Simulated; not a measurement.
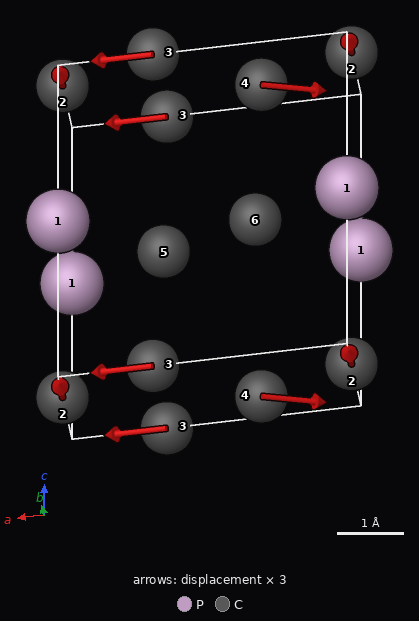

A relaxation of solid PC$_{5}$ (a generated structure, set up in P-62m) (coarse preliminary run). The starting structure is drawn; red arrows show the displacements (the part carried along by the change of the cell is left out), magnified 3 times.

Style: ball-and-stick. Shown: the cell of the calculation, from a free direction.

Level of theory: DFT PBE, scalar-relativistic, plane waves, PAW.

Input file:
```yaml
crystal:
  lattice:
    - [5.18975687, 0.0, 0.0]
    - [-2.59487843, 4.49446129, 0.0]
    - [0.0, 0.0, 4.80757672]
  atoms:
    - { symbol: P, position: [0.0, 0.0, 0.5] }
    - { symbol: C, position: [0.0, 0.67142123, 0.0] }
    - { symbol: C, position: [0.67142123, 0.0, 0.0] }
    - { symbol: C, position: [0.32857877, 0.32857877, 0.0] }
    - { symbol: C, position: [0.66666667, 0.33333333, 0.5] }
    - { symbol: C, position: [0.33333333, 0.66666667, 0.5] }
basis:
  ecutwfc: 420
kpoints:
  mp_grid: { grid: [6, 6, 4] }
hamiltonian:
  xc: pbe
scf:
  occupations: { method: gaussian, width: 0.1 }
  lower_state_search: "off"
output:
  forces: true
  stress: true
  eigenvalues: true
relax:
  adjacent_minimum: "off"
  f_tol: 0.04
  max_steps: 70
  cell: { stress_tol: 0.4 }
```

Command:
```bash
dft run input.yaml --threads 1 --pin off --max-ram 2560MiB --backend cpu --events-out ev --progress --plain --runs-dir out
```

Question: Atoms of which element are displaced furthest, and by how much?

Answer: Carbon: up to 0.38 Å, against 0.00 Å for phosphorus.

Question: Describe the change and its energy.

Answer: The energy falls by 2213 meV per atom in 27 accepted moves (31 points after the start). Largest force component: 0.27 eV/Å at the start, 0.00035 eV/Å at the end. Pressure: −22.60 GPa at the start and 0.03 GPa at the end. The SCF was repeated 4 times at an unchanged geometry on a basis and grid sized afresh for the cell, which shifted the energy by 27.0 meV per atom at most. The largest moves relative to the cell, 0.38 Å, are those of C2, C3 and C4. C4 goes along [−1 −1 0]. P stays in place. The drawn cell changes as follows: a = b 5.190 → 3.621 Å (−30.2 %), c 4.808 → 7.995 Å (+66.3 %); the volume changes by −19.0 %. Some distances before and after: C2–C3 2.954 → 1.397 Å, P1–C5 2.996 → 2.091 Å, C5–C6 2.996 → 2.091 Å. New near contacts form, among them: C2–C3 (2.95 → 1.40 Å), C2–C4 (2.95 → 1.40 Å), C3–C4 (2.95 → 1.40 Å), P1–C5 (3.00 → 2.09 Å). The space group stays P-62m (No. 189). Cost: 3 min on 1 thread of Arm Neoverse V1, on a shared host, peak memory 0.41 GiB.

Limits of the set-up: without a dispersion correction the spacing of layers or molecules that only dispersion holds together is unreliable.
